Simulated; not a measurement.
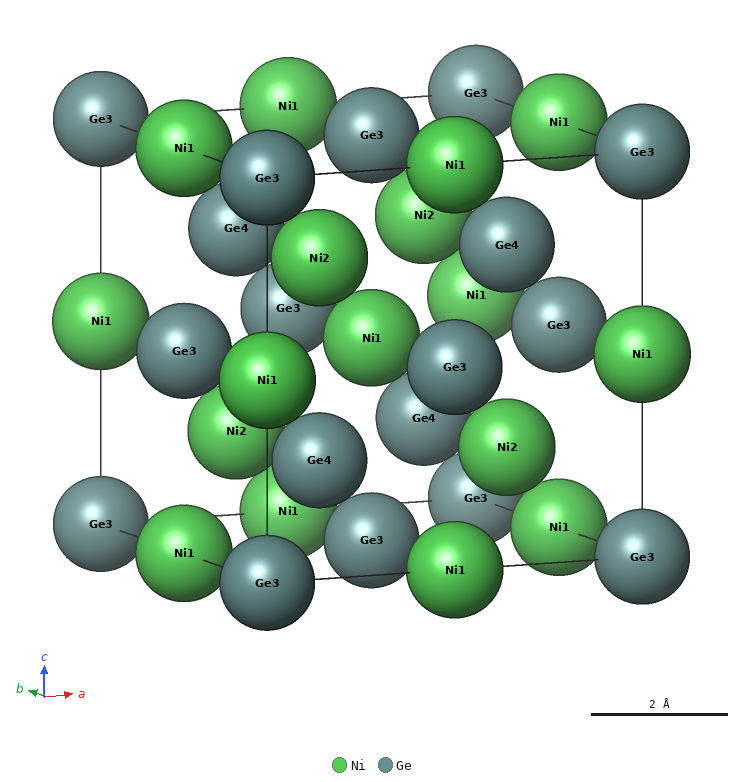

*The structure as given in the input (spheres-only view of the cell 4 times as large as that of the calculation, set on its symmetry axes, seen slightly off an axis; atoms are numbered from 1 in the order of the input).*

# NiGe: single-point calculation (part 1 of 2)

NiGe (4 atoms in the cell), computed with DFT r2SCAN, scalar-relativistic, plane waves, PAW, spin-polarised.

The structure was made by swapping elements on the sites of another compound; it need not be a known phase. It belongs to a series of runs on one base structure; here: NaTl (B32) type (Fd-3m, No. 227). Figures and captions count atoms from 1; the log counts them from 0 in places.

The program's output:
```
Engine: dft, aarch64-unknown-linux-gnu
Pseudopotentials: kind: paw
Pseudopotential: Ni, paw, valence charge 18, recommended cutoff 500 eV (meta_gga), Ni.paw
Pseudopotential: Ge, paw, valence charge 14, recommended cutoff 500 eV (meta_gga), Ge.paw
Functional definition: r2SCAN
  parameter k0 = 0.174
  parameter k1 = 0.065
  parameter a1 = 4.9479
  exchange = r2scan_x(k0 = k0, k1 = k1, a1 = a1)
  correlation = r2scan_c
Crystal: 4 atoms, lattice volume = 55.624 Å³
Basis set: ecut = 500 eV, 1411 PW (Γ), exchange–correlation on 128×128×128 points (64 copies of the dense FFT grid, shifted against one another)
Bands: 41, of which v1, the nominal top of the filled ones, is band 32 counted from 1 (31 counted from 0)
Symmetry: 48 space group operations
Space group: Fd-3m (ITA 227), of the structure as read, at distance tolerance 3.8e-5 Å
Magnetic group: BNS 227.128 (UNI 1630), of the structure as read, at distance tolerance 3.8e-5 Å
k-points: 16 of 216
Non-local potential: Ni, projectors of the file, l = 0: 3, l = 1: 2, l = 2: 3, l = 3: 1
Non-local potential: Ge, projectors of the file, l = 0: 2, l = 1: 2, l = 2: 3, l = 3: 1
PAW form: soft (Blöchl's): semilocal exchange-correlation on the pseudo side does not see the compensation charge
PAW frozen core: Ni, regenerated for the run's functional (the file was generated under x = pbe(κ = 0.804, μ = 0.2195149727645171), c = pbe(β = 0.06672455060314922))
PAW frozen core: Ge, regenerated for the run's functional (the file was generated under x = pbe(κ = 0.804, μ = 0.2195149727645171), c = pbe(β = 0.06672455060314922))
PAW one-centre angular grid: Ni, 590 points (default); XC on 160 Gauss nodes
PAW one-centre angular grid: Ge, 590 points (default); XC on 160 Gauss nodes
Initial density: superposition of atomic densities (chi_scale 0.1, normalization cell)
Starting moments: Σ|m| = 4 μB on 2 of 4 sites
Initial wavefunctions: pseudopotential atomic-orbital guess
Functional: x = r2scan, c = r2scan; τ floored in thin density (d = 2e-4 eV/Å³)
```

Run time: the r2SCAN single point behind this (4 atoms in its input) took 36 s of wall time on one thread of Arm Neoverse V2, with a peak memory of 0.51 GiB. Launch command: `dft run input.yaml --threads 1 --pin off --max-ram 3072MiB --backend cpu --events-out ev --progress --plain --runs-dir out`. The host was shared with other jobs. The program was a development build.
